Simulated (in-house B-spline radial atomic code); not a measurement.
**Ba: excited configurations**

Aim: the energies of several excited configurations of Ba above a reference configuration, each from its own self-consistent run.

The numbers are computed with in-house B-spline radial atomic code version 1 (Dirac-Hartree-Fock, average of configuration, Fermi nucleus, basis-set limit), except any that are marked as measured or tabulated.

### 1 The system

* element: barium (Z = 56)
* charge: 0
* electrons: 56
* configuration: [Xe] 6s2
* Hamiltonian: Dirac-Coulomb
* nucleus: Fermi, rms radius 4.838 fm

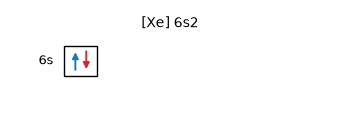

Outer shells as boxes.

The run's settings:

```ini
Z = 56
electrons = 56.0
configuration = [Xe] 6s2
hamiltonian = dirac
method = hf
spin_polarised = False
nucleus = fermi
rms_radius = 4.8378
mass_number = 138
atomic_mass = 137.905247059
speed_of_light = 137.035999084
```

The reference is known from an earlier run: -8135.650148 hartree in all. Up to eight levels, counted from the top:

```csv
orbital,occupation,energy (eV),<r> (bohr)
4p1/2,2,-220.39,0.6975
4p3/2,4,-204.44,0.7229
4d3/2,4,-106.49,0.7950
4d5/2,6,-103.75,0.8049
5s1/2,2,-43.635,1.657
5p1/2,2,-26.025,1.870
5p3/2,4,-23.746,1.951
6s1/2,2,-4.440,5.083
```

### 2 Run with [Ar] 3d10 4s2 4p5 4d9 4f1 5s2 5p6 5f1 6s2

The settings differ from step 1 so:

```diff
@@ -2,3 +2,3 @@
 electrons = 56.0
-configuration = [Xe] 6s2
+configuration = [Ar] 3d10 4s2 4p5 4d9 4f1 5s2 5p6 5f1 6s2
 hamiltonian = dirac
```

Main fields of the result record, rounded:

```text
status: converged
scf [iteration, energy, orbital gradient]:
  - [1, -8114.63620666, 0.611]
  - [2, -8120.39725319, 0.362]
  - [3, -8124.28953941, 0.0834]
  - [4, -8124.55393885, 0.0274]
  - [5, -8124.60404973, 0.0131]
  - [6, -8124.60829836, 0.00202]
  - [7, -8124.60899792, 0.000609]
  - [8, -8124.60908004, 0.000152]
  - [9, -8124.60908399, 3.41e-05]
  - [10, -8124.60908407, 3.8e-06]
  - [11, -8124.60908407, 3.09e-07]
energy [hartree]: {"total": -8124.60908407, "kinetic": 8673.05815696, "nuclear": -19719.7692723, "coulomb": 3113.35456083, "exact_exchange": -191.25252957}
breit [hartree]: {"gaunt": 7.295661, "retardation": -0.7565985, "frequency_dependence": -0.07818686}
qed [hartree]: {"self_energy": 5.003173, "uehling": -0.7153932, "wichmann_kroll": 0.01803175}
recoil [hartree]: 0.02153925
total_with_corrections [hartree]: -8113.82085755
orbitals [hartree, bohr; first row names the columns]:
  - ["name", "occ", "eps", "<r>"]
  - ["1s1/2", 2.0, -1385.0386, 0.025574]
  - ["2s1/2", 2.0, -223.70632, 0.10915]
  - ["2p1/2", 2.0, -210.22548, 0.092017]
  - ["2p3/2", 4.0, -196.14305, 0.097966]
  - ["3s1/2", 2.0, -49.651814, 0.29005]
  - ["3p1/2", 2.0, -43.954612, 0.28072]
  - ["3p3/2", 4.0, -41.160042, 0.29232]
  - ["3d3/2", 4.0, -31.314694, 0.26354]
  - ["3d5/2", 6.0, -30.727164, 0.26721]
  - ["4s1/2", 2.0, -10.947778, 0.66771]
  - ["4p1/2", 1.6667, -8.8512235, 0.69498]
  - ["4p3/2", 3.3333, -8.2542315, 0.72004]
  - ["4d3/2", 3.6, -4.6393117, 0.77781]
  - ["4d5/2", 5.4, -4.5347477, 0.78676]
  - ["4f5/2", 0.42857, -0.81889829, 1.0588]
  - ["4f7/2", 0.57143, -0.81063659, 1.0647]
  - ["5s1/2", 2.0, -2.0314496, 1.5783]
  - ["5p1/2", 2.0, -1.3333694, 1.7506]
  - ["5p3/2", 4.0, -1.2353156, 1.8191]
  - ["5f5/2", 0.42857, -0.031493009, 17.698]
  - ["5f7/2", 0.57143, -0.031493384, 17.698]
  - ["6s1/2", 2.0, -0.32588268, 4.1244]
sum_r [bohr^k]: {"-1": 352.1443, "1": 58.69892, "2": 428.1551}
energy_minus_base [hartree]: 11.0410635
energy_minus_base_with_corrections [hartree]: 11.0293807
```

Run time: 6.8 s. Hardware: 1 thread, shared host.

energy_minus_base is the energy less that of the reference run.

### 3 [Kr] 4d10 4f1 5s2 5p5 6s1 6g1

The settings differ from step 2 so:

```diff
@@ -2,3 +2,3 @@
 electrons = 56.0
-configuration = [Ar] 3d10 4s2 4p5 4d9 4f1 5s2 5p6 5f1 6s2
+configuration = [Kr] 4d10 4f1 5s2 5p5 6s1 6g1
 hamiltonian = dirac
```

Main fields:

```text
status: converged
scf [iteration, energy, orbital gradient]:
  - [1, -8129.33008505, 0.608]
  - [2, -8132.44517829, 0.254]
  - [3, -8134.52558083, 0.0489]
  - [4, -8134.63851726, 0.00965]
  - [5, -8134.64312173, 0.00675]
  - [6, -8134.64522338, 0.000668]
  - [7, -8134.64525407, 0.000342]
  - [8, -8134.64526076, 8.29e-05]
  - [9, -8134.64526119, 4.41e-05]
  - [10, -8134.64526131, 1.66e-05]
  - [11, -8134.64526133, 9.91e-07]
  - [12, -8134.64526133, 1.17e-07]
energy [hartree]: {"total": -8134.64526133, "kinetic": 8683.21248872, "nuclear": -19779.5509896, "coulomb": 3155.83844013, "exact_exchange": -194.145200603}
breit [hartree]: {"gaunt": 7.30709, "retardation": -0.7584075, "frequency_dependence": -0.07837333}
qed [hartree]: {"self_energy": 5.001667, "uehling": -0.7151468, "wichmann_kroll": 0.01802572}
recoil [hartree]: 0.0215327
total_with_corrections [hartree]: -8123.84887376
orbitals [hartree, bohr; first row names the columns]:
  - ["name", "occ", "eps", "<r>"]
  - ["1s1/2", 2.0, -1383.9642, 0.025575]
  - ["2s1/2", 2.0, -222.68037, 0.10916]
  - ["2p1/2", 2.0, -209.1947, 0.092026]
  - ["2p3/2", 4.0, -195.11532, 0.097976]
  - ["3s1/2", 2.0, -48.722099, 0.29026]
  - ["3p1/2", 2.0, -43.028254, 0.28065]
  - ["3p3/2", 4.0, -40.237971, 0.29224]
  - ["3d3/2", 4.0, -30.374812, 0.26353]
  - ["3d5/2", 6.0, -29.788358, 0.2672]
  - ["4s1/2", 2.0, -10.328722, 0.67469]
  - ["4p1/2", 2.0, -8.1748217, 0.69978]
  - ["4p3/2", 4.0, -7.5916257, 0.72544]
  - ["4d3/2", 4.0, -4.0091571, 0.79854]
  - ["4d5/2", 6.0, -3.909006, 0.80862]
  - ["4f5/2", 0.42857, -0.23669573, 1.7318]
  - ["4f7/2", 0.57143, -0.23358043, 1.7591]
  - ["5s1/2", 2.0, -1.7121266, 1.6705]
  - ["5p1/2", 1.6667, -1.1084758, 1.8827]
  - ["5p3/2", 3.3333, -1.0284323, 1.9604]
  - ["6s1/2", 1.0, -0.31736914, 4.5499]
  - ["6g7/2", 0.44444, -0.0138916, 43.982]
  - ["6g9/2", 0.55556, -0.013891606, 43.982]
sum_r [bohr^k]: {"-1": 353.2118, "1": 82.803, "2": 2245.248}
energy_minus_base [hartree]: 1.00488627
energy_minus_base_with_corrections [hartree]: 1.0013645
```

Wall time 12 s (1 thread, shared host).

### 4 Configuration [Ar] 3d10 4s2 4p5 4d10 5s2 5p5 6s2 7g1 8f1

The settings differ from step 3 so:

```diff
@@ -2,3 +2,3 @@
 electrons = 56.0
-configuration = [Kr] 4d10 4f1 5s2 5p5 6s1 6g1
+configuration = [Ar] 3d10 4s2 4p5 4d10 5s2 5p5 6s2 7g1 8f1
 hamiltonian = dirac
```

Main fields:

```text
status: converged
scf [iteration, energy, orbital gradient]:
  - [1, -8119.52148941, 0.611]
  - [2, -8125.38584587, 0.534]
  - [3, -8126.83896982, 0.144]
  - [4, -8126.96892906, 0.0514]
  - [5, -8126.98857514, 0.0171]
  - [6, -8126.99050324, 0.00331]
  - [7, -8126.99068726, 0.000969]
  - [8, -8126.9907208, 0.000258]
  - [9, -8126.99072305, 8.96e-05]
  - [10, -8126.99072316, 7.48e-06]
  - [11, -8126.99072316, 6.12e-06]
  - [12, -8126.99072316, 6.7e-07]
  - [13, -8126.99072316, 2.52e-07]
energy [hartree]: {"total": -8126.99072316, "kinetic": 8675.40368896, "nuclear": -19708.1024081, "coulomb": 3097.66634255, "exact_exchange": -191.958346552}
breit [hartree]: {"gaunt": 7.298594, "retardation": -0.756969, "frequency_dependence": -0.07811571}
qed [hartree]: {"self_energy": 5.003101, "uehling": -0.7153938, "wichmann_kroll": 0.01803172}
recoil [hartree]: 0.02154573
total_with_corrections [hartree]: -8116.19992997
orbitals [hartree, bohr; first row names the columns]:
  - ["name", "occ", "eps", "<r>"]
  - ["1s1/2", 2.0, -1385.2416, 0.025574]
  - ["2s1/2", 2.0, -223.91881, 0.10915]
  - ["2p1/2", 2.0, -210.43306, 0.092027]
  - ["2p3/2", 4.0, -196.3525, 0.097978]
  - ["3s1/2", 2.0, -49.939458, 0.29016]
  - ["3p1/2", 2.0, -44.237076, 0.28093]
  - ["3p3/2", 4.0, -41.445786, 0.29255]
  - ["3d3/2", 4.0, -31.594184, 0.26335]
  - ["3d5/2", 6.0, -31.007759, 0.26701]
  - ["4s1/2", 2.0, -11.314851, 0.6689]
  - ["4p1/2", 1.6667, -8.8732008, 0.67422]
  - ["4p3/2", 3.3333, -8.2989641, 0.69859]
  - ["4d3/2", 4.0, -4.9786578, 0.78057]
  - ["4d5/2", 6.0, -4.8745549, 0.78968]
  - ["5s1/2", 2.0, -2.3774356, 1.5605]
  - ["5p1/2", 1.6667, -2.0679494, 1.7404]
  - ["5p3/2", 3.3333, -1.9480138, 1.8035]
  - ["6s1/2", 2.0, -0.57636226, 3.6882]
  - ["7g7/2", 0.44444, -0.017085069, 37.736]
  - ["7g9/2", 0.55556, -0.017084436, 37.74]
  - ["8f5/2", 0.42857, -0.018192866, 38.261]
  - ["8f7/2", 0.57143, -0.018179571, 38.285]
sum_r [bohr^k]: {"-1": 351.9359, "1": 113.886, "2": 3312.435}
energy_minus_base [hartree]: 8.65942443
energy_minus_base_with_corrections [hartree]: 8.65030829
```

Run time: 13 s. Hardware: 1 thread, shared host.

### 5 Run with [Kr] 4d9 5s2 5p5 6s2 7d1 8g1

The settings differ from step 4 so:

```diff
@@ -2,3 +2,3 @@
 electrons = 56.0
-configuration = [Ar] 3d10 4s2 4p5 4d10 5s2 5p5 6s2 7g1 8f1
+configuration = [Kr] 4d9 5s2 5p5 6s2 7d1 8g1
 hamiltonian = dirac
```

Main fields:

```text
status: converged
scf [iteration, energy, orbital gradient]:
  - [1, -8123.67076697, 0.608]
  - [2, -8129.38726846, 0.23]
  - [3, -8130.72708101, 0.0575]
  - [4, -8130.8400931, 0.0205]
  - [5, -8130.85408004, 0.00787]
  - [6, -8130.85571661, 0.0016]
  - [7, -8130.85580656, 0.00037]
  - [8, -8130.85581321, 5.98e-05]
  - [9, -8130.85581338, 8.59e-06]
  - [10, -8130.85581338, 1.18e-06]
  - [11, -8130.85581338, 8.15e-08]
energy [hartree]: {"total": -8130.85581338, "kinetic": 8679.91001331, "nuclear": -19721.1318806, "coulomb": 3102.99284635, "exact_exchange": -192.626792419}
breit [hartree]: {"gaunt": 7.310612, "retardation": -0.758866, "frequency_dependence": -0.07848111}
qed [hartree]: {"self_energy": 5.003732, "uehling": -0.7153893, "wichmann_kroll": 0.01803181}
recoil [hartree]: 0.02154603
total_with_corrections [hartree]: -8120.05462887
orbitals [hartree, bohr; first row names the columns]:
  - ["name", "occ", "eps", "<r>"]
  - ["1s1/2", 2.0, -1385.0359, 0.025575]
  - ["2s1/2", 2.0, -223.79232, 0.10916]
  - ["2p1/2", 2.0, -210.30024, 0.092027]
  - ["2p3/2", 4.0, -196.22269, 0.097977]
  - ["3s1/2", 2.0, -49.832045, 0.29017]
  - ["3p1/2", 2.0, -44.135873, 0.28055]
  - ["3p3/2", 4.0, -41.344443, 0.29212]
  - ["3d3/2", 4.0, -31.475447, 0.26375]
  - ["3d5/2", 6.0, -30.889034, 0.26743]
  - ["4s1/2", 2.0, -11.313986, 0.66933]
  - ["4p1/2", 2.0, -9.1283144, 0.69297]
  - ["4p3/2", 4.0, -8.5330687, 0.71776]
  - ["4d3/2", 3.6, -4.9454669, 0.78094]
  - ["4d5/2", 5.4, -4.8420766, 0.79014]
  - ["5s1/2", 2.0, -2.3356635, 1.5631]
  - ["5p1/2", 1.6667, -1.6620818, 1.7279]
  - ["5p3/2", 3.3333, -1.5626777, 1.7909]
  - ["6s1/2", 2.0, -0.54059035, 3.7034]
  - ["7d3/2", 0.4, -0.085074391, 13.579]
  - ["7d5/2", 0.6, -0.084594723, 13.652]
  - ["8g7/2", 0.44444, -0.0084363174, 78.572]
  - ["8g9/2", 0.55556, -0.0084357106, 78.578]
sum_r [bohr^k]: {"-1": 352.1686, "1": 130.0687, "2": 7281.004}
energy_minus_base [hartree]: 4.79433421
energy_minus_base_with_corrections [hartree]: 4.79560939
```

It took 9.1 s on 1 thread, shared host.

### 6 Energies above the reference

| net move | configuration | energy above the reference (eV) | with Breit, QED, recoil (eV) | largest <r> (bohr) |
| --- | --- | --- | --- | --- |
| 5p, 6s → 4f, 6g | [Kr] 4d10 4f1 5s2 5p5 6s1 6g1 | 27.344 | 27.249 | 44.0 |
| 4d, 5p → 7d, 8g | [Kr] 4d9 5s2 5p5 6s2 7d1 8g1 | 130.46 | 130.50 | 78.6 |
| 4p, 5p → 7g, 8f | [Ar] 3d10 4s2 4p5 4d10 5s2 5p5 6s2 7g1 8f1 | 235.63 | 235.39 | 38.3 |
| 4d, 4p → 4f, 5f | [Ar] 3d10 4s2 4p5 4d9 4f1 5s2 5p6 5f1 6s2 | 300.44 | 300.12 | 17.7 |

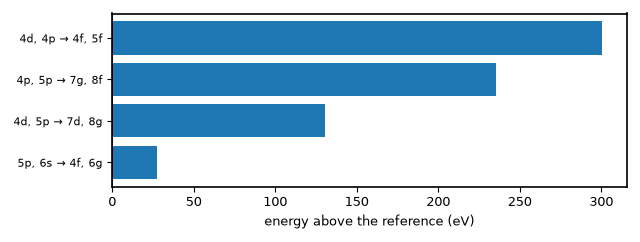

Energy of each configuration above the reference.

**Reading.** The lowest of them is 5p, 6s → 4f, 6g at 27.344 eV and the highest 4d, 4p → 4f, 5f at 300.44 eV. Koopmans' estimate of the ionisation threshold is 4.440 eV; 4 configurations exceed it by over 2 % and could autoionise. Two partly filled shells share a symmetry and can mix in the average, which may lower the energy, for: 4d, 5p → 7d, 8g; 4p, 5p → 7g, 8f; 4d, 4p → 4f, 5f. These are averages over configurations, without correlation, not spectroscopic levels.
